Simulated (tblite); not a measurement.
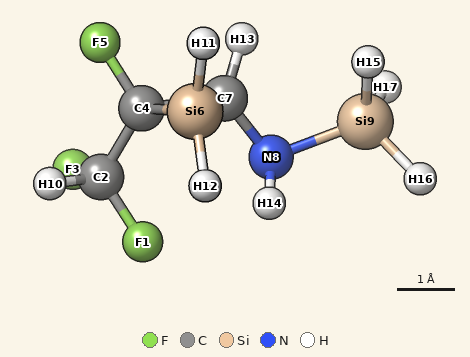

Figure 1. The structure as given in the input (ball-and-stick view, seen at a tilt; atoms are numbered from 1 in the order of the input).

C3H8F3NSi2: geometry relaxation (part 1 of 2)

The run: geometry relaxation of C3H8F3NSi2. Method and program: GFN2-xTB geometry optimisation, gas phase (tblite 0.8.0).

It belongs to a series of runs on one base structure; here: H on C replaced by NHSiH3.

The input:
```
{"job": {"kind": "relax", "xc": "GFN2-xTB", "basis": "xTB"}, "charge": 0, "multiplicity": 1}
F     -2.079000    -0.409100    -1.391400
C     -2.275100     0.503500    -0.376700
F     -2.636500     1.734700    -0.853100
C     -1.127600     0.561500     0.583200
F     -1.313500     1.460500     1.624300
Si    -0.331600    -1.026500     1.172800
C      0.296700     0.405000     0.143000
N      0.631600     0.050500    -1.194700
Si     2.419400    -0.025700    -1.279100
H     -3.171000     0.134300     0.218000
H      0.276100    -1.095200     2.505400
H     -0.732600    -2.239200     0.471000
H      1.017300     1.087100     0.684800
H      0.244000    -0.895700    -1.416600
H      2.869700    -0.333500     0.103600
H      2.875200    -1.139800    -2.118100
H      3.029700     1.239700    -1.678000
```

The first line tells a small driver script what to run in tblite; the rest is the geometry in Å.

Hardware: 1 CPU thread, shared host.

Command:
```bash
OMP_NUM_THREADS=1 python <driver script> task.json out
```

Log:
```
step      E/eV     max force
  0    -844.08305    2.033
  1    -844.27722    1.123
  2    -844.39101    0.864
  3    -844.47922    0.769
  4    -844.54941    0.586
  5    -844.58979    0.554
  6    -844.63836    0.494
  7    -844.67720    0.528
  8    -844.70839    0.430
  9    -844.73468    0.339
 10    -844.75932    0.405
 11    -844.78380    0.353
 12    -844.80189    0.348
 13    -844.81166    0.270
 14    -844.82100    0.225
 15    -844.83421    0.332
 16    -844.84960    0.435
 17    -844.86440    0.484
 18    -844.87791    0.417
 19    -844.89144    0.360
 20    -844.90568    0.306
 21    -844.92152    0.323
 22    -844.93280    0.282
 23    -844.94410    0.308
 24    -844.95440    0.285
 25    -844.96402    0.312
 26    -844.97342    0.321
 27    -844.98389    0.325
 28    -844.99376    0.291
 29    -844.99973    0.354
 30    -845.00496    0.236
 31    -845.00904    0.169
 32    -845.01618    0.176
 33    -845.01983    0.158
 34    -845.02712    0.239
 35    -845.03393    0.266
 36    -845.04255    0.212
 37    -845.04950    0.159
 38    -845.05457    0.187
 39    -845.05807    0.217
 40    -845.06172    0.173
 41    -845.06707    0.104
 42    -845.07019    0.103
 43    -845.07255    0.090
 44    -845.07383    0.073
 45    -845.07513    0.061
 46    -845.07637    0.068
 47    -845.07752    0.075
 48    -845.07845    0.061
 49    -845.07921    0.058
 50    -845.07989    0.073
 51    -845.08057    0.087
 52    -845.08133    0.093
 53    -845.08223    0.078
 54    -845.08318    0.066
 55    -845.08408    0.079
 56    -845.08500    0.083
 57    -845.08609    0.093
 58    -845.08760    0.109
 59    -845.08979    0.140
 60    -845.09259    0.136
 61    -845.09541    0.142
 62    -845.09756    0.111
 63    -845.09908    0.136
 64    -845.10054    0.094
 65    -845.10269    0.201
 66    -845.10340    0.254
 67    -845.10553    0.095
 68    -845.10735    0.137
 69    -845.10896    0.110
 70    -845.11077    0.121
 71    -845.11243    0.129
 72    -845.11393    0.127
 73    -845.11537    0.100
 74    -845.11621    0.084
 75    -845.11731    0.069
 76    -845.11780    0.068
 77    -845.11859    0.071
 78    -845.11896    0.061
 79    -845.11934    0.056
 80    -845.11982    0.066
 81    -845.12042    0.057
 82    -845.12086    0.047
 83    -845.12107    0.036
 84    -845.12122    0.033
 85    -845.12143    0.032
 86    -845.12199    0.052
 87    -845.12273    0.056
 88    -845.12348    0.052
 89    -845.12398    0.045
 90    -845.12428    0.034
 91    -845.12453    0.036
 92    -845.12479    0.037
 93    -845.12505    0.042
 94    -845.12536    0.051
 95    -845.12578    0.045
 96    -845.12633    0.050
 97    -845.12687    0.038
 98    -845.12725    0.037
 99    -845.12750    0.035
100    -845.12772    0.032
101    -845.12794    0.032
102    -845.12817    0.041
103    -845.12841    0.039
104    -845.12865    0.038
105    -845.12886    0.040
106    -845.12903    0.033
107    -845.12912    0.023
108    -845.12923    0.023
109    -845.12933    0.023
110    -845.12941    0.025
111    -845.12948    0.025
112    -845.12954    0.020
113    -845.12960    0.017
114    -845.12965    0.015
115    -845.12968    0.016
116    -845.12969    0.014
117    -845.12971    0.010
118    -845.12972    0.009
```

Trajectory as extended XYZ (Å, eV, eV/Å), 13 of the 119 frames kept, from step=0 to step=118:
```
17
Properties=species:S:1:pos:R:3:forces:R:3 step=0 energy=-844.08305
F    -2.0790   -0.4091   -1.3914   -0.1030   1.0450   0.6640
C    -2.2751    0.5035   -0.3767   -1.3600  -0.1600   0.7780
F    -2.6365    1.7347   -0.8531    0.3850  -0.7500  -0.3790
C    -1.1276    0.5615    0.5832   -0.3030   0.1750   0.1720
F    -1.3135    1.4605    1.6243   -0.1980   0.1390  -0.6080
Si   -0.3316   -1.0265    1.1728    0.4250  -1.4810   1.3270
C     0.2967    0.4050    0.1430    1.1480   0.3410   0.6950
N     0.6316    0.0505   -1.1947    1.5330  -0.7050  -0.4800
Si    2.4194   -0.0257   -1.2791   -0.3450  -0.2210  -0.0060
H    -3.1710    0.1343    0.2180    0.3720   0.2910  -0.6750
H     0.2761   -1.0952    2.5054   -0.4580   0.0510  -0.2640
H    -0.7326   -2.2392    0.4710    0.0620   0.1710   0.0570
H     1.0173    1.0871    0.6848   -0.9330  -0.4230  -0.9540
H     0.2440   -0.8957   -1.4166    0.2060   1.3460  -0.0430
H     2.8697   -0.3335    0.1036    0.0930  -0.0010  -0.2310
H     2.8752   -1.1398   -2.1181   -0.2430   0.1410  -0.0280
H     3.0297    1.2397   -1.6780   -0.2790   0.0420  -0.0260
17
Properties=species:S:1:pos:R:3:forces:R:3 step=10 energy=-844.75932
F    -2.1099   -0.4059   -1.3433   -0.1650   0.0390   0.0800
C    -2.3346    0.4701   -0.3301    0.3650   0.0820   0.1560
F    -2.5363    1.6900   -0.8787    0.1120  -0.0310  -0.2310
C    -1.1558    0.4647    0.6235    0.1910  -0.0780  -0.0260
F    -1.2993    1.5293    1.4992   -0.1120  -0.1290  -0.0150
Si   -0.2904   -1.1125    1.3121   -0.0340   0.2720  -0.1930
C     0.3118    0.3201    0.1938   -0.0320  -0.2060  -0.1020
N     0.7863    0.0426   -1.1246   -0.1280   0.0900   0.1230
Si    2.5073   -0.0567   -1.2778    0.1690   0.0490   0.0090
H    -3.2742    0.2030    0.1713   -0.0990  -0.1370   0.0130
H     0.1569   -1.1309    2.6869   -0.1990  -0.0330  -0.0070
H    -0.7154   -2.2585    0.5135    0.0710   0.0760   0.2450
H     0.9053    1.1274    0.6171   -0.0650  -0.1290   0.0960
H     0.2266   -0.6327   -1.6238   -0.0760   0.1240   0.0460
H     3.0400   -0.3687    0.0783    0.0470   0.0310  -0.3580
H     2.8213   -1.1515   -2.2102   -0.0500   0.2270   0.1040
H     2.9533    1.2823   -1.7088    0.0070  -0.2460   0.0580
17
Properties=species:S:1:pos:R:3:forces:R:3 step=20 energy=-844.90568
F    -2.1678   -0.5153   -1.3003    0.0790  -0.2320   0.0670
C    -2.2970    0.4473   -0.3559    0.2240  -0.0060   0.0230
F    -2.3827    1.6101   -1.0415   -0.0160   0.1090  -0.0320
C    -1.1526    0.4338    0.6256    0.0970  -0.0350   0.0910
F    -1.3641    1.4831    1.5108   -0.0240  -0.0620  -0.0300
Si   -0.3051   -1.1212    1.3701   -0.0420   0.1570  -0.1550
C     0.3191    0.3099    0.2375    0.1670  -0.2330   0.1060
N     0.7946    0.1108   -1.0865   -0.0300  -0.0910   0.0820
Si    2.5053   -0.0252   -1.3437    0.2030   0.0480   0.0740
H    -3.2441    0.2814    0.1725   -0.2070   0.0980  -0.0480
H    -0.1068   -1.1221    2.8038   -0.0170   0.1020  -0.0610
H    -0.6940   -2.3445    0.7017   -0.0320  -0.0140  -0.0470
H     0.9250    1.0652    0.7286   -0.0630   0.0520   0.0630
H     0.1504   -0.4073   -1.6697    0.1380   0.0720   0.0770
H     3.2142   -0.4046   -0.0953   -0.2220   0.0390  -0.1500
H     2.7756   -1.0830   -2.3186   -0.1410   0.1030  -0.0430
H     3.0229    1.2937   -1.7408   -0.1140  -0.1070  -0.0160
17
Properties=species:S:1:pos:R:3:forces:R:3 step=30 energy=-845.00496
F    -2.1435   -0.6984   -1.1519    0.0340  -0.1340  -0.0870
C    -2.2191    0.4175   -0.3834   -0.0460  -0.0360  -0.0660
F    -2.1556    1.4636   -1.2480    0.0660  -0.0170  -0.0310
C    -1.1396    0.4080    0.6512   -0.0130   0.0530   0.0530
F    -1.3950    1.4286    1.5491   -0.0650   0.1300   0.0880
Si   -0.3629   -1.1630    1.4008    0.0260  -0.0460   0.0540
C     0.3481    0.2803    0.3426    0.1580  -0.1650   0.0600
N     0.8497    0.1121   -0.9676    0.0280   0.0730  -0.0430
Si    2.5162    0.0174   -1.4107   -0.0680   0.0180   0.0180
H    -3.2172    0.4306    0.0851    0.0360   0.1040  -0.0280
H    -0.3264   -1.0040    2.8367    0.0700  -0.0450   0.0700
H    -0.7134   -2.4246    0.7886   -0.0290   0.0530  -0.0660
H     0.9289    1.0071    0.9052   -0.0020   0.0240  -0.0560
H     0.1657   -0.1969   -1.6330   -0.1640  -0.0570  -0.0580
H     3.2364   -0.4516   -0.2206    0.0250   0.0210  -0.0600
H     2.5989   -0.9476   -2.5137   -0.0240   0.0840   0.0910
H     3.0218    1.3330   -1.8320   -0.0300  -0.0590   0.0610
17
Properties=species:S:1:pos:R:3:forces:R:3 step=39 energy=-845.05807
F    -2.1040   -0.8176   -1.0470   -0.0840   0.0510  -0.0050
C    -2.1340    0.3913   -0.4178   -0.0980  -0.0360  -0.0980
F    -1.9050    1.3116   -1.3975    0.0320  -0.0960   0.0950
C    -1.1379    0.4042    0.6971   -0.0090   0.1440   0.0050
F    -1.4297    1.4518    1.5463   -0.0790   0.1490   0.1360
Si   -0.3934   -1.1801    1.4511    0.0660  -0.0280   0.0500
C     0.3484    0.2519    0.4099    0.1140   0.0090  -0.0310
N     0.7955    0.1164   -0.9209    0.0930  -0.0690  -0.1350
Si    2.4434    0.0572   -1.4151    0.0280  -0.0480  -0.1090
H    -3.1554    0.5627   -0.0388    0.0580  -0.0040  -0.0770
H    -0.2963   -1.0221    2.8898    0.0060  -0.1020  -0.0720
H    -0.7687   -2.3810    0.7402   -0.0230  -0.0300   0.0740
H     0.9625    0.9642    0.9524   -0.0640   0.0410   0.0670
H     0.0805   -0.1625   -1.5718    0.0420  -0.0260   0.0150
H     3.2409   -0.4625   -0.3019   -0.0180  -0.0220   0.0300
H     2.4685   -0.8367   -2.5698   -0.0060  -0.0390  -0.0110
H     2.9777    1.3634   -1.8078   -0.0570   0.1050   0.0640
17
Properties=species:S:1:pos:R:3:forces:R:3 step=49 energy=-845.07921
F    -2.1287   -0.8400   -1.0119   -0.0270  -0.0360   0.0190
C    -2.1191    0.3892   -0.4276   -0.0120  -0.0020   0.0200
F    -1.8232    1.2537   -1.4343    0.0060   0.0490  -0.0240
C    -1.1410    0.4202    0.7093    0.0260   0.0130  -0.0360
F    -1.4481    1.4843    1.5402    0.0140  -0.0070  -0.0100
Si   -0.3865   -1.1698    1.4584   -0.0160  -0.0260  -0.0020
C     0.3526    0.2600    0.4166   -0.0080   0.0030  -0.0200
N     0.7977    0.1061   -0.9166    0.0160  -0.0090   0.0010
Si    2.4371    0.0622   -1.4331    0.0130   0.0100  -0.0130
H    -3.1403    0.6170   -0.0900   -0.0170   0.0160   0.0090
H    -0.2719   -1.1002    2.8973    0.0160   0.0220   0.0320
H    -0.7965   -2.3790    0.7826   -0.0140  -0.0230  -0.0100
H     0.9583    0.9796    0.9609   -0.0120  -0.0020  -0.0090
H     0.0830   -0.1777   -1.5635   -0.0220  -0.0490   0.0140
H     3.2419   -0.4761   -0.3349    0.0290  -0.0360   0.0350
H     2.4530   -0.8233   -2.5963    0.0070   0.0440   0.0020
H     2.9247    1.4058   -1.7586   -0.0010   0.0320  -0.0070
17
Properties=species:S:1:pos:R:3:forces:R:3 step=59 energy=-845.08979
F    -2.1935   -0.8378   -0.9821   -0.0210  -0.0190   0.0230
C    -2.1276    0.4068   -0.4322   -0.0310  -0.0200   0.0240
F    -1.8069    1.2288   -1.4665    0.0200   0.0190   0.0410
C    -1.1413    0.4239    0.7008    0.0160   0.0720  -0.0700
F    -1.4279    1.4982    1.5268    0.0130  -0.0100   0.0030
Si   -0.3942   -1.1673    1.4537    0.0060  -0.0030  -0.0110
C     0.3528    0.2459    0.4020   -0.0750   0.0330  -0.0430
N     0.7869    0.0877   -0.9360    0.0360  -0.0370   0.0350
Si    2.4421    0.0855   -1.4169   -0.0390   0.0130  -0.0840
H    -3.1363    0.6874   -0.0913    0.0260  -0.0070  -0.0110
H    -0.2178   -1.1129    2.8826   -0.0030   0.0520   0.1300
H    -0.8329   -2.3797    0.8093   -0.0290  -0.0790  -0.0740
H     0.9575    0.9722    0.9416    0.0030  -0.0540  -0.0810
H     0.0969   -0.3370   -1.5362    0.0930   0.0230   0.0510
H     3.2541   -0.5026   -0.3435    0.0020   0.0270  -0.0090
H     2.4910   -0.7432   -2.6198   -0.0060   0.0220   0.0070
H     2.8899    1.4561   -1.6942   -0.0110  -0.0310   0.0700
```

The GFN2-xTB geometry optimisation behind this (17 atoms in its input) took 1.8 s (wall time) on one thread of Arm Neoverse N1, with a peak memory of 0.18 GiB. The machine was shared, so the time is rough.
